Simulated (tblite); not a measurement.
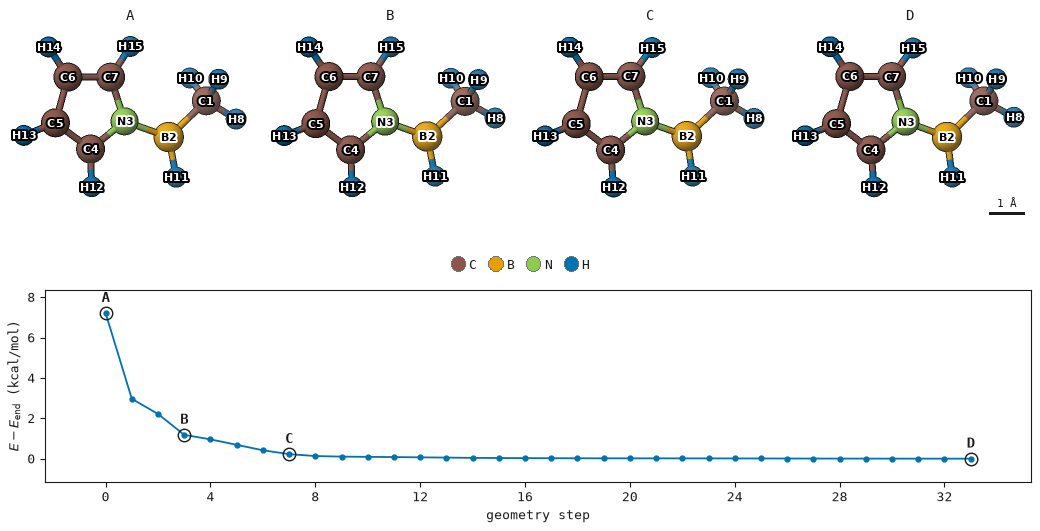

Frames of a relaxation of C₅H₈BN, marked on the history of the run. A ball-and-stick model, seen at a tilt.

Computed with tblite 0.8.0, GFN2-xTB geometry optimisation, gas phase. 

**What happens along the run?**

H11 moves most after the best rigid fit: 0.13 Å. By element the largest moves are H 0.13 Å, C 0.08 Å, B 0.06 Å, N 0.04 Å. Near-neighbour distances that change, for instance: B2–N3 1.514 → 1.418 Å, C5–C6 1.378 → 1.424 Å, N3–C4 1.348 → 1.382 Å, C6–C7 1.386 → 1.356 Å. Bond angles that change, for instance: C6–C7–H15 125.2° → 129.5°, N3–C7–H15 124.9° → 120.7°, N3–C4–H12 124.4° → 120.3°. Over 33 geometry steps the energy falls by 7.21 kcal/mol. From step 0 to 3: B2 moves most (0.06 Å), energy −6.03 kcal/mol. From step 3 to 7: H11 moves most (0.08 Å), energy −0.96 kcal/mol. From step 7 to 33: H10 moves most (0.06 Å), energy −0.22 kcal/mol.

| step | E − E(0), kcal/mol |
| --- | --- |
| 0 | 0.00 |
| 1 | -4.25 |
| 2 | -5.00 |
| 3 | -6.03 |
| 4 | -6.25 |
| 5 | -6.52 |
| 6 | -6.80 |
| 7 | -6.99 |
| 8 | -7.08 |
| 9 | -7.11 |
| 10 | -7.12 |
| 11 | -7.13 |
| 12 | -7.15 |
| 14 | -7.17 |
| 15 | -7.18 |
| 16 | -7.18 |
| 17 | -7.19 |
| 18 | -7.19 |
| 20 | -7.19 |
| 21 | -7.20 |
| 22 | -7.20 |
| 23 | -7.20 |
| 25 | -7.20 |
| 26 | -7.20 |
| 27 | -7.21 |
| 28 | -7.21 |
| 29 | -7.21 |
| 31 | -7.21 |
| 32 | -7.21 |
| 33 | -7.21 |

Run time: the GFN2-xTB geometry optimisation behind this (15 atoms in its input) took 0.27 s (wall time) on one thread of Arm Neoverse N1, with a peak memory of 0.18 GiB. The host was shared, so the time is rough.
